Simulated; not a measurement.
Input

```
crystal:
  periodic: [false, false, false]
  atoms:
    - {symbol: Al, position_ang: [-1.229584, 0.233367, 0.667927]}
    - {symbol: N, position_ang: [-0.020931, -0.511656, -0.633036]}
    - {symbol: C, position_ang: [1.159883, -1.224882, -0.158789]}
    - {symbol: C, position_ang: [-0.678299, 1.915982, 0.130518]}
    - {symbol: H, position_ang: [0.149059, 0.724293, -0.523242]}
    - {symbol: Cl, position_ang: [-1.839716, -1.079832, 2.188904]}
    - {symbol: H, position_ang: [-0.337393, -0.862560, -1.528226]}
    - {symbol: H, position_ang: [0.923514, -2.236837, 0.178176]}
    - {symbol: H, position_ang: [1.931807, -1.278318, -0.930341]}
    - {symbol: H, position_ang: [1.581215, -0.681366, 0.692724]}
    - {symbol: H, position_ang: [-1.044317, 2.213470, -0.859666]}
    - {symbol: H, position_ang: [-0.595337, 2.788339, 0.775152]}
basis:
  gaussian: {orbitals: def2-TZVPP}
hamiltonian: {xc: pbe0, dispersion: d4}
output: {orbitals: {seedname: orbitals}}
```

Run with:

```sh
dft run in.yaml --threads 8 --pin off --events-out ev --progress --plain --max-ram 19148MiB
```

A transition-state structure; geometry: PBE0-D4/def2-TZVP.

Computed with an electronic-structure code, RKS PBE0-D4/def2-TZVPP.

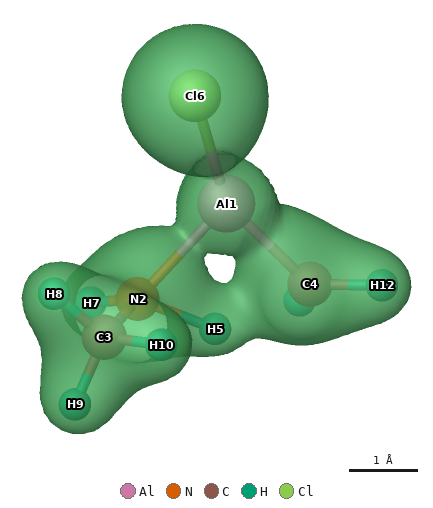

C₂H₇AlClN. Isosurface of the total electron density at 0.4 e/Å³ (green), seen at a tilt.

Which contacts does the surface bridge?

Answer. At this value the surface is in one piece. It bridges the sampled C–N (1.46 Å), C–Al (1.85 Å), Al–N (1.93 Å) and Al–Cl (2.10 Å) contacts, where the density stays above the isovalue. On the grid the lowest density along these lines, outside the cores, is 1.8 e/Å³ (C–N, 1.46 Å), 0.71 e/Å³ (C–Al, 1.85 Å), 0.56 e/Å³ (Al–N, 1.93 Å) and 0.54 e/Å³ (Al–Cl, 2.10 Å).

Timing: the PBE0-D4/def2-TZVPP run behind this (12 atoms in its input) took 2.4 s of wall time on 8 threads of Arm Neoverse V1. The host was shared, so the time is rough. The program was a development build.
